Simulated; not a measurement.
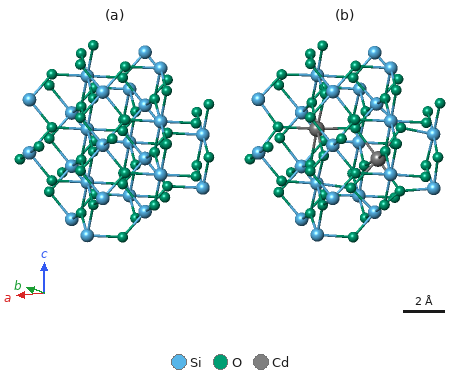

Left: perfect SiO2. Right: the same region with a pair of point defects, after relaxing the atoms in a supercell of 72 sites. The picture is a ball-and-stick view of the atoms within 5.2 Å of one point, seen from a free direction.

Theory: DFT, PBEsol, PAW, plane waves. Set-up: plane-wave cutoff 420 eV; k-point mesh 1 × 1 × 1; mesh shifted by (0.25, 0.25, 0.25); collinear spin. Fermi-Dirac smearing of 0.01 eV. The axes drawn are those of the host's conventional cell.

Which defect is it?

Two silicon atoms are replaced by cadmium, the two sites 3.3 Å apart.

The charge state of the cell is 0.

What does the relaxation do around it?

One site: in the host the Si atom has 6 O at 1.77 to 1.82 Å; the Cd atom ends with 6 O at 1.99 to 2.02 Å. The other site: in the host the Si atom has 6 O at 1.77 to 1.82 Å; the Cd atom ends with 6 O at 1.90 to 2.07 Å. Of the host's atoms, an oxygen atom moves furthest from its site, by 0.32 Å. The Cd atom itself moves about 0.16 Å from where it was put, the exact value depending on how a shift of the host is counted. The cell ends without a net magnetic moment.

Limits of the set-up: the periodic images lie only 8.0 Å apart, so the values are limited by the cell's size.

A run of the PBEsol relaxation behind this (72 atoms in its input) took 10 s of wall time on one NVIDIA GB200 GPU, with 8 threads of Arm Neoverse V2. Command: `dft run in.yaml --threads 8 --pin off --max-ram 118750MiB --runs-dir r --events-out ev --progress --plain --backend cuda --devices 0, --max-vram 170GiB`. The machine was shared with other jobs. The program was a development build.
